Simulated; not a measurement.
**Molecular dynamics of GeAsH6F (part 1 of 3)**

System: GeAsH6F.
Method: RKS PBE0-D4/def2-SVP.

It belongs to a series of runs on one base structure; here: dynamics from the highest image of the converged band. Figures and captions count atoms from 1; the log counts them from 0 in places.

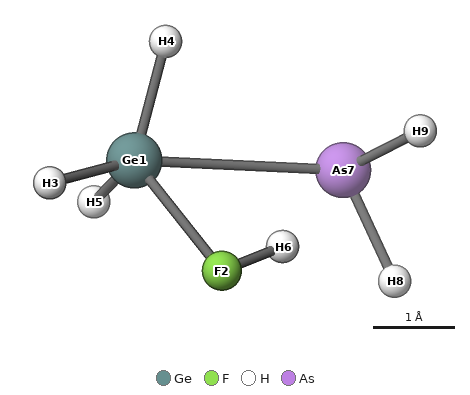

The starting structure (ball-and-stick view, seen at a tilt; atoms are numbered from 1 in the order of the input). Sticks mark near contacts. Bond lengths as drawn: As–Ge 2.87 Å, As–H 1.53 Å, F–Ge 2.03 Å, F–H 1.10 Å and Ge–H 1.53 to 1.54 Å.

The input:
```yaml
crystal:
  periodic: [false, false, false]
  atoms:
    - { symbol: Ge, position_ang: [-0.907856, -0.254611, -0.891519] }
    - { symbol: F, position_ang: [0.937692, -1.083415, -0.678512] }
    - { symbol: H, position_ang: [-1.091626, -1.362882, -1.94921] }
    - { symbol: H, position_ang: [-1.95922, -0.457771, 0.208413] }
    - { symbol: H, position_ang: [-0.878919, 1.113272, -1.577834] }
    - { symbol: H, position_ang: [0.989619, -0.348576, 0.131923] }
    - { symbol: As, position_ang: [0.403472, 1.078772, 1.286393] }
    - { symbol: H, position_ang: [1.904144, 1.310293, 1.119045] }
    - { symbol: H, position_ang: [0.602694, 0.004717, 2.351304] }
basis:
  gaussian: { orbitals: def2-SVP }
hamiltonian:
  xc: pbe0
  dispersion: d4
md:
  timestep: 0.5
  n_steps: 163
  ensemble: nve
  temperature: 100.0
  initial_velocities: maxwell_boltzmann
  seed: 6064
```

Run as:
```bash
dft run input.yaml --threads 2 --pin off --max-ram 3072MiB --backend cpu --events-out ev --progress --plain --runs-dir out
```

What the program printed:
```
Engine: dft, x86_64-unknown-linux-gnu
Functional definition: PBE0
  parameter a = 0.25
  parameter kappa = 0.804
  parameter beta = 0.06672455060314922
  exchange = (1 - a)*pbe_x(kappa = kappa, mu = beta*pi^2/3) + a*exact_x
  correlation = pbe_c(beta = beta)
1144 factors; integrals over basis functions are off by at most 3.2e-4 eV
mean field evaluation 1: about -120137.2826 eV, gradient 2.8e1 eV
mean field evaluation 2: about -120135.9195 eV, gradient 4.1e1 eV
mean field evaluation 4: about -120138.4013 eV, gradient 1.7e0 eV
mean field evaluation 8: about -120138.4148 eV, gradient 5.1e-2 eV
mean field evaluation 16: about -120138.4148 eV, gradient 1.0e-5 eV
mean field -120138.41482907 eV, -4415.0053122260 hartree, gradient 1.0e-5 eV, S^2 0.000000; 0 other end points of the search recorded, 0 dependent functions left out
the calculation of the forces begins
reference -120138.41485413 eV, -4415.0053131469 hartree; 40, 40 occupied and 68, 68 virtual orbitals, 1144 factors
md step     0: t =     0.00 fs  T =   100.0 K  F+E_penalty+E_count = -120138.55781823 eV  E_kin = 0.090482 eV  conserved = -120138.46733624 eV  (26 SCF iters)
these checks for a lower state are left out or cut short: starts, cluster_reference, orbital_swaps, neighbouring_geometries, increment
1144 factors; integrals over basis functions are off by at most 3.3e-4 eV
mean field -120138.41437827 eV, -4415.0052956594 hartree, gradient 7.4e-5 eV, S^2 0.000000; 0 other end points of the search recorded, 0 dependent functions left out
the calculation of the forces begins
reference -120138.41440334 eV, -4415.0052965808 hartree; 40, 40 occupied and 68, 68 virtual orbitals, 1144 factors
md step     1: t =     0.50 fs  T =    99.4 K  F+E_penalty+E_count = -120138.55730621 eV  E_kin = 0.089970 eV  conserved = -120138.46733582 eV  (26 SCF iters)
[... from here on the SCF iterations and repeated set-up lines of each step are left out, up to the last step ...]
md step     2: t =     1.00 fs  T =    97.8 K  F+E_penalty+E_count = -120138.55586004 eV  E_kin = 0.088530 eV  conserved = -120138.46733052 eV  (26 SCF iters)
md step     3: t =     1.50 fs  T =    95.3 K  F+E_penalty+E_count = -120138.55357141 eV  E_kin = 0.086250 eV  conserved = -120138.46732119 eV  (26 SCF iters)
md step     4: t =     2.00 fs  T =    92.0 K  F+E_penalty+E_count = -120138.55059579 eV  E_kin = 0.083287 eV  conserved = -120138.46730921 eV  (26 SCF iters)
md step     5: t =     2.50 fs  T =    88.2 K  F+E_penalty+E_count = -120138.54713050 eV  E_kin = 0.079834 eV  conserved = -120138.46729631 eV  (26 SCF iters)
md step     6: t =     3.00 fs  T =    84.1 K  F+E_penalty+E_count = -120138.54338744 eV  E_kin = 0.076103 eV  conserved = -120138.46728415 eV  (26 SCF iters)
md step     7: t =     3.50 fs  T =    79.9 K  F+E_penalty+E_count = -120138.53956539 eV  E_kin = 0.072291 eV  conserved = -120138.46727412 eV  (26 SCF iters)
md step     8: t =     4.00 fs  T =    75.8 K  F+E_penalty+E_count = -120138.53582742 eV  E_kin = 0.068560 eV  conserved = -120138.46726742 eV  (26 SCF iters)
md step     9: t =     4.50 fs  T =    71.9 K  F+E_penalty+E_count = -120138.53228602 eV  E_kin = 0.065022 eV  conserved = -120138.46726400 eV  (26 SCF iters)
md step    10: t =     5.00 fs  T =    68.2 K  F+E_penalty+E_count = -120138.52900106 eV  E_kin = 0.061738 eV  conserved = -120138.46726331 eV  (26 SCF iters)
md step    11: t =     5.50 fs  T =    64.9 K  F+E_penalty+E_count = -120138.52598775 eV  E_kin = 0.058723 eV  conserved = -120138.46726438 eV  (26 SCF iters)
md step    12: t =     6.00 fs  T =    61.9 K  F+E_penalty+E_count = -120138.52323227 eV  E_kin = 0.055967 eV  conserved = -120138.46726565 eV  (26 SCF iters)
md step    13: t =     6.50 fs  T =    59.1 K  F+E_penalty+E_count = -120138.52071281 eV  E_kin = 0.053446 eV  conserved = -120138.46726650 eV  (24 SCF iters)
md step    14: t =     7.00 fs  T =    56.5 K  F+E_penalty+E_count = -120138.51841668 eV  E_kin = 0.051151 eV  conserved = -120138.46726566 eV  (24 SCF iters)
md step    15: t =     7.50 fs  T =    54.3 K  F+E_penalty+E_count = -120138.51635619 eV  E_kin = 0.049094 eV  conserved = -120138.46726268 eV  (24 SCF iters)
md step    16: t =     8.00 fs  T =    52.3 K  F+E_penalty+E_count = -120138.51457611 eV  E_kin = 0.047318 eV  conserved = -120138.46725768 eV  (24 SCF iters)
md step    17: t =     8.50 fs  T =    50.7 K  F+E_penalty+E_count = -120138.51315404 eV  E_kin = 0.045903 eV  conserved = -120138.46725096 eV  (24 SCF iters)
md step    18: t =     9.00 fs  T =    49.7 K  F+E_penalty+E_count = -120138.51219524 eV  E_kin = 0.044952 eV  conserved = -120138.46724320 eV  (24 SCF iters)
md step    19: t =     9.50 fs  T =    49.3 K  F+E_penalty+E_count = -120138.51182223 eV  E_kin = 0.044587 eV  conserved = -120138.46723516 eV  (24 SCF iters)
md step    20: t =    10.00 fs  T =    49.7 K  F+E_penalty+E_count = -120138.51216203 eV  E_kin = 0.044934 eV  conserved = -120138.46722777 eV  (27 SCF iters)
md step    21: t =    10.50 fs  T =    51.0 K  F+E_penalty+E_count = -120138.51333177 eV  E_kin = 0.046110 eV  conserved = -120138.46722189 eV  (24 SCF iters)
md step    22: t =    11.00 fs  T =    53.3 K  F+E_penalty+E_count = -120138.51542469 eV  E_kin = 0.048206 eV  conserved = -120138.46721821 eV  (24 SCF iters)
md step    23: t =    11.50 fs  T =    56.7 K  F+E_penalty+E_count = -120138.51849800 eV  E_kin = 0.051281 eV  conserved = -120138.46721748 eV  (24 SCF iters)
md step    24: t =    12.00 fs  T =    61.2 K  F+E_penalty+E_count = -120138.52256289 eV  E_kin = 0.055343 eV  conserved = -120138.46721994 eV  (24 SCF iters)
md step    25: t =    12.50 fs  T =    66.7 K  F+E_penalty+E_count = -120138.52757945 eV  E_kin = 0.060354 eV  conserved = -120138.46722567 eV  (24 SCF iters)
md step    26: t =    13.00 fs  T =    73.2 K  F+E_penalty+E_count = -120138.53345597 eV  E_kin = 0.066222 eV  conserved = -120138.46723433 eV  (23 SCF iters)
md step    27: t =    13.50 fs  T =    80.5 K  F+E_penalty+E_count = -120138.54005429 eV  E_kin = 0.072809 eV  conserved = -120138.46724522 eV  (23 SCF iters)
md step    28: t =    14.00 fs  T =    88.4 K  F+E_penalty+E_count = -120138.54720055 eV  E_kin = 0.079943 eV  conserved = -120138.46725731 eV  (23 SCF iters)
md step    29: t =    14.50 fs  T =    96.6 K  F+E_penalty+E_count = -120138.55470159 eV  E_kin = 0.087432 eV  conserved = -120138.46726978 eV  (24 SCF iters)
md step    30: t =    15.00 fs  T =   105.1 K  F+E_penalty+E_count = -120138.56236301 eV  E_kin = 0.095082 eV  conserved = -120138.46728078 eV  (24 SCF iters)
md step    31: t =    15.50 fs  T =   113.5 K  F+E_penalty+E_count = -120138.57001186 eV  E_kin = 0.102723 eV  conserved = -120138.46728933 eV  (24 SCF iters)
md step    32: t =    16.00 fs  T =   121.8 K  F+E_penalty+E_count = -120138.57751547 eV  E_kin = 0.110221 eV  conserved = -120138.46729432 eV  (24 SCF iters)
md step    33: t =    16.50 fs  T =   129.9 K  F+E_penalty+E_count = -120138.58479814 eV  E_kin = 0.117503 eV  conserved = -120138.46729527 eV  (24 SCF iters)
md step    34: t =    17.00 fs  T =   137.7 K  F+E_penalty+E_count = -120138.59184984 eV  E_kin = 0.124558 eV  conserved = -120138.46729207 eV  (24 SCF iters)
md step    35: t =    17.50 fs  T =   145.3 K  F+E_penalty+E_count = -120138.59872610 eV  E_kin = 0.131441 eV  conserved = -120138.46728548 eV  (24 SCF iters)
md step    36: t =    18.00 fs  T =   152.8 K  F+E_penalty+E_count = -120138.60553540 eV  E_kin = 0.138258 eV  conserved = -120138.46727704 eV  (24 SCF iters)
md step    37: t =    18.50 fs  T =   160.4 K  F+E_penalty+E_count = -120138.61241462 eV  E_kin = 0.145146 eV  conserved = -120138.46726873 eV  (24 SCF iters)
md step    38: t =    19.00 fs  T =   168.2 K  F+E_penalty+E_count = -120138.61949567 eV  E_kin = 0.152232 eV  conserved = -120138.46726318 eV  (24 SCF iters)
md step    39: t =    19.50 fs  T =   176.4 K  F+E_penalty+E_count = -120138.62686779 eV  E_kin = 0.159605 eV  conserved = -120138.46726234 eV  (24 SCF iters)
md step    40: t =    20.00 fs  T =   184.9 K  F+E_penalty+E_count = -120138.63454719 eV  E_kin = 0.167280 eV  conserved = -120138.46726702 eV  (24 SCF iters)
md step    41: t =    20.50 fs  T =   193.6 K  F+E_penalty+E_count = -120138.64246351 eV  E_kin = 0.175187 eV  conserved = -120138.46727679 eV  (24 SCF iters)
md step    42: t =    21.00 fs  T =   202.4 K  F+E_penalty+E_count = -120138.65046893 eV  E_kin = 0.183180 eV  conserved = -120138.46728932 eV  (24 SCF iters)
md step    43: t =    21.50 fs  T =   211.2 K  F+E_penalty+E_count = -120138.65837272 eV  E_kin = 0.191071 eV  conserved = -120138.46730147 eV  (26 SCF iters)
md step    44: t =    22.00 fs  T =   219.6 K  F+E_penalty+E_count = -120138.66599101 eV  E_kin = 0.198681 eV  conserved = -120138.46730994 eV  (26 SCF iters)
md step    45: t =    22.50 fs  T =   227.5 K  F+E_penalty+E_count = -120138.67319914 eV  E_kin = 0.205887 eV  conserved = -120138.46731221 eV  (26 SCF iters)
md step    46: t =    23.00 fs  T =   235.0 K  F+E_penalty+E_count = -120138.67997124 eV  E_kin = 0.212664 eV  conserved = -120138.46730702 eV  (26 SCF iters)
md step    47: t =    23.50 fs  T =   242.1 K  F+E_penalty+E_count = -120138.68639693 eV  E_kin = 0.219102 eV  conserved = -120138.46729535 eV  (26 SCF iters)
md step    48: t =    24.00 fs  T =   249.1 K  F+E_penalty+E_count = -120138.69266901 eV  E_kin = 0.225390 eV  conserved = -120138.46727942 eV  (26 SCF iters)
md step    49: t =    24.50 fs  T =   256.2 K  F+E_penalty+E_count = -120138.69904816 eV  E_kin = 0.231786 eV  conserved = -120138.46726239 eV  (26 SCF iters)
md step    50: t =    25.00 fs  T =   263.7 K  F+E_penalty+E_count = -120138.70581269 eV  E_kin = 0.238565 eV  conserved = -120138.46724749 eV  (26 SCF iters)
md step    51: t =    25.50 fs  T =   271.8 K  F+E_penalty+E_count = -120138.71320645 eV  E_kin = 0.245969 eV  conserved = -120138.46723748 eV  (26 SCF iters)
md step    52: t =    26.00 fs  T =   280.9 K  F+E_penalty+E_count = -120138.72139638 eV  E_kin = 0.254163 eV  conserved = -120138.46723383 eV  (26 SCF iters)
md step    53: t =    26.50 fs  T =   290.9 K  F+E_penalty+E_count = -120138.73045076 eV  E_kin = 0.263215 eV  conserved = -120138.46723613 eV  (26 SCF iters)
md step    54: t =    27.00 fs  T =   301.8 K  F+E_penalty+E_count = -120138.74034410 eV  E_kin = 0.273101 eV  conserved = -120138.46724269 eV  (27 SCF iters)
md step    55: t =    27.50 fs  T =   313.6 K  F+E_penalty+E_count = -120138.75098579 eV  E_kin = 0.283735 eV  conserved = -120138.46725051 eV  (27 SCF iters)
md step    56: t =    28.00 fs  T =   326.0 K  F+E_penalty+E_count = -120138.76226471 eV  E_kin = 0.295008 eV  conserved = -120138.46725662 eV  (26 SCF iters)
md step    57: t =    28.50 fs  T =   339.1 K  F+E_penalty+E_count = -120138.77409244 eV  E_kin = 0.306833 eV  conserved = -120138.46725992 eV  (25 SCF iters)
md step    58: t =    29.00 fs  T =   352.7 K  F+E_penalty+E_count = -120138.78642371 eV  E_kin = 0.319163 eV  conserved = -120138.46726088 eV  (26 SCF iters)
md step    59: t =    29.50 fs  T =   366.9 K  F+E_penalty+E_count = -120138.79924613 eV  E_kin = 0.331984 eV  conserved = -120138.46726196 eV  (26 SCF iters)
md step    60: t =    30.00 fs  T =   381.6 K  F+E_penalty+E_count = -120138.81254060 eV  E_kin = 0.345274 eV  conserved = -120138.46726644 eV  (26 SCF iters)
md step    61: t =    30.50 fs  T =   396.7 K  F+E_penalty+E_count = -120138.82623434 eV  E_kin = 0.358959 eV  conserved = -120138.46727551 eV  (26 SCF iters)
md step    62: t =    31.00 fs  T =   412.1 K  F+E_penalty+E_count = -120138.84017972 eV  E_kin = 0.372892 eV  conserved = -120138.46728804 eV  (26 SCF iters)
md step    63: t =    31.50 fs  T =   427.6 K  F+E_penalty+E_count = -120138.85417531 eV  E_kin = 0.386875 eV  conserved = -120138.46730021 eV  (26 SCF iters)
md step    64: t =    32.00 fs  T =   442.9 K  F+E_penalty+E_count = -120138.86802666 eV  E_kin = 0.400719 eV  conserved = -120138.46730729 eV  (26 SCF iters)
md step    65: t =    32.50 fs  T =   457.9 K  F+E_penalty+E_count = -120138.88161808 eV  E_kin = 0.414312 eV  conserved = -120138.46730640 eV  (26 SCF iters, 3 dispersion substeps)
md step    66: t =    33.00 fs  T =   472.6 K  F+E_penalty+E_count = -120138.89495797 eV  E_kin = 0.427660 eV  conserved = -120138.46729812 eV  (26 SCF iters, 3 dispersion substeps)
md step    67: t =    33.50 fs  T =   487.3 K  F+E_penalty+E_count = -120138.90817286 eV  E_kin = 0.440887 eV  conserved = -120138.46728610 eV  (26 SCF iters, 3 dispersion substeps)
md step    68: t =    34.00 fs  T =   502.0 K  F+E_penalty+E_count = -120138.92145111 eV  E_kin = 0.454175 eV  conserved = -120138.46727610 eV  (26 SCF iters, 3 dispersion substeps)
md step    69: t =    34.50 fs  T =   516.9 K  F+E_penalty+E_count = -120138.93495557 eV  E_kin = 0.467683 eV  conserved = -120138.46727294 eV  (26 SCF iters, 3 dispersion substeps)
md step    70: t =    35.00 fs  T =   532.1 K  F+E_penalty+E_count = -120138.94874217 eV  E_kin = 0.481462 eV  conserved = -120138.46727983 eV  (27 SCF iters, 3 dispersion substeps)
md step    71: t =    35.50 fs  T =   547.5 K  F+E_penalty+E_count = -120138.96271195 eV  E_kin = 0.495416 eV  conserved = -120138.46729645 eV  (26 SCF iters, 3 dispersion substeps)
md step    72: t =    36.00 fs  T =   562.9 K  F+E_penalty+E_count = -120138.97661938 eV  E_kin = 0.509301 eV  conserved = -120138.46731869 eV  (26 SCF iters, 3 dispersion substeps)
md step    73: t =    36.50 fs  T =   577.8 K  F+E_penalty+E_count = -120138.99013787 eV  E_kin = 0.522798 eV  conserved = -120138.46733957 eV  (27 SCF iters, 3 dispersion substeps)
md step    74: t =    37.00 fs  T =   592.0 K  F+E_penalty+E_count = -120139.00296456 eV  E_kin = 0.535612 eV  conserved = -120138.46735230 eV  (26 SCF iters, 3 dispersion substeps)
md step    75: t =    37.50 fs  T =   605.2 K  F+E_penalty+E_count = -120139.01492465 eV  E_kin = 0.547572 eV  conserved = -120138.46735275 eV  (26 SCF iters, 3 dispersion substeps)
md step    76: t =    38.00 fs  T =   617.5 K  F+E_penalty+E_count = -120139.02603261 eV  E_kin = 0.558691 eV  conserved = -120138.46734174 eV  (27 SCF iters, 3 dispersion substeps)
md step    77: t =    38.50 fs  T =   629.0 K  F+E_penalty+E_count = -120139.03647824 eV  E_kin = 0.569154 eV  conserved = -120138.46732472 eV  (26 SCF iters, 3 dispersion substeps)
md step    78: t =    39.00 fs  T =   640.2 K  F+E_penalty+E_count = -120139.04654129 eV  E_kin = 0.579232 eV  conserved = -120138.46730930 eV  (26 SCF iters, 3 dispersion substeps)
md step    79: t =    39.50 fs  T =   651.2 K  F+E_penalty+E_count = -120139.05647605 eV  E_kin = 0.589176 eV  conserved = -120138.46730046 eV  (26 SCF iters, 3 dispersion substeps)
md step    80: t =    40.00 fs  T =   662.2 K  F+E_penalty+E_count = -120139.06643187 eV  E_kin = 0.599133 eV  conserved = -120138.46729924 eV  (26 SCF iters, 3 dispersion substeps)
md step    81: t =    40.50 fs  T =   673.2 K  F+E_penalty+E_count = -120139.07644688 eV  E_kin = 0.609147 eV  conserved = -120138.46730025 eV  (26 SCF iters, 3 dispersion substeps)
md step    82: t =    41.00 fs  T =   684.4 K  F+E_penalty+E_count = -120139.08652076 eV  E_kin = 0.619223 eV  conserved = -120138.46729758 eV  (26 SCF iters, 3 dispersion substeps)
md step    83: t =    41.50 fs  T =   695.6 K  F+E_penalty+E_count = -120139.09670782 eV  E_kin = 0.629420 eV  conserved = -120138.46728737 eV  (25 SCF iters, 3 dispersion substeps)
md step    84: t =    42.00 fs  T =   707.2 K  F+E_penalty+E_count = -120139.10717587 eV  E_kin = 0.639905 eV  conserved = -120138.46727050 eV  (26 SCF iters, 3 dispersion substeps)
md step    85: t =    42.50 fs  T =   719.4 K  F+E_penalty+E_count = -120139.11819315 eV  E_kin = 0.650941 eV  conserved = -120138.46725190 eV  (25 SCF iters, 3 dispersion substeps)
md step    86: t =    43.00 fs  T =   732.5 K  F+E_penalty+E_count = -120139.13005022 eV  E_kin = 0.662812 eV  conserved = -120138.46723848 eV  (26 SCF iters, 3 dispersion substeps)
md step    87: t =    43.50 fs  T =   746.8 K  F+E_penalty+E_count = -120139.14295339 eV  E_kin = 0.675718 eV  conserved = -120138.46723579 eV  (26 SCF iters, 3 dispersion substeps)
md step    88: t =    44.00 fs  T =   762.2 K  F+E_penalty+E_count = -120139.15693883 eV  E_kin = 0.689693 eV  conserved = -120138.46724543 eV  (26 SCF iters, 3 dispersion substeps)
md step    89: t =    44.50 fs  T =   778.7 K  F+E_penalty+E_count = -120139.17184719 eV  E_kin = 0.704583 eV  conserved = -120138.46726449 eV  (27 SCF iters, 3 dispersion substeps)
md step    90: t =    45.00 fs  T =   795.8 K  F+E_penalty+E_count = -120139.18737395 eV  E_kin = 0.720088 eV  conserved = -120138.46728554 eV  (26 SCF iters, 3 dispersion substeps)
md step    91: t =    45.50 fs  T =   813.3 K  F+E_penalty+E_count = -120139.20318565 eV  E_kin = 0.735886 eV  conserved = -120138.46729975 eV  (26 SCF iters, 3 dispersion substeps)
md step    92: t =    46.00 fs  T =   830.8 K  F+E_penalty+E_count = -120139.21905823 eV  E_kin = 0.751758 eV  conserved = -120138.46730061 eV  (26 SCF iters, 3 dispersion substeps)
md step    93: t =    46.50 fs  T =   848.4 K  F+E_penalty+E_count = -120139.23497744 eV  E_kin = 0.767690 eV  conserved = -120138.46728735 eV  (26 SCF iters, 3 dispersion substeps)
md step    94: t =    47.00 fs  T =   866.3 K  F+E_penalty+E_count = -120139.25114758 eV  E_kin = 0.783881 eV  conserved = -120138.46726623 eV  (26 SCF iters, 3 dispersion substeps)
md step    95: t =    47.50 fs  T =   884.9 K  F+E_penalty+E_count = -120139.26789436 eV  E_kin = 0.800647 eV  conserved = -120138.46724771 eV  (26 SCF iters, 3 dispersion substeps)
```

Cost: the PBE0-D4/def2-SVP dynamics run behind this (9 atoms in its input) took 6.3 min (wall time) on 2 threads of Intel Xeon Platinum 8488C (Sapphire Rapids), with a peak memory of 0.28 GiB. The host was shared with other jobs. The program was a development build.
